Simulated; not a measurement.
## HF: single-point calculation

HF, computed with HF/6-31G*, RHF.

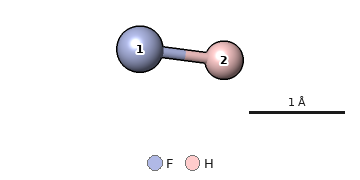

Fig. 1: The structure as given in the input (ball-and-stick view, seen at an oblique angle; atoms are numbered from 1 in the order of the input).

Input file
```yaml
crystal:
  periodic: [false, false, false]
  atoms:
    - symbol: F
      position_ang: [0.513670, 0.057030, 0.775030]
    - symbol: H
      position_ang: [1.153510, 0.158740, 1.446170]
basis:
  gaussian:
    orbitals: "6-31G*"
magnetization:
  spin_polarized: false
  initial_magnetization: 0
hamiltonian:
  xc: hf
```

Hardware: 1 thread of Intel Xeon @ 2.50GHz (Skylake/Cascade Lake), 189 GiB of memory available, shared host.

Launch command:
```bash
dft run molecule.yaml --threads 1 --pin off --max-ram 2610MiB --events-out events.jsonl --progress --plain --runs-dir runs
```

Log
```
Functional definition: HF
  name "HF"
  exchange = exact_x
  correlation = 0
157 factors; integrals over basis functions are off by at most 6.3e-4 eV
mean field evaluation 1: about -2720.2943 eV, gradient 2.3e1 eV
mean field evaluation 2: about -2720.2953 eV, gradient 2.3e1 eV
mean field evaluation 4: about -2721.1963 eV, gradient 1.3e0 eV
mean field evaluation 8: about -2721.2025 eV, gradient 1.8e-5 eV
mean field -2721.20252803 eV, -100.0023484077 hartree, gradient 4.5e-6 eV, S^2 0.000000; 0 other end points of the search recorded, 0 dependent functions left out
reference -2721.20252803 eV, -100.0023484077 hartree; 5, 5 occupied and 12, 12 virtual orbitals, 157 factors
Total energy: -2721.20252803 eV, -100.0023484077 hartree
```

Key numbers

```tsv
quantity	value
outcome	converged
total energy	−100.002348 hartree
basis functions	17
SCF solution under orbital rotations	stable
peak memory	0.08 GiB
```

Time and hardware: the run behind this (2 atoms in its input) took 0.4 s of wall time on one thread of Intel Xeon at 2.5 GHz (Skylake/Cascade Lake). The machine was shared with other jobs. The program was a development build.
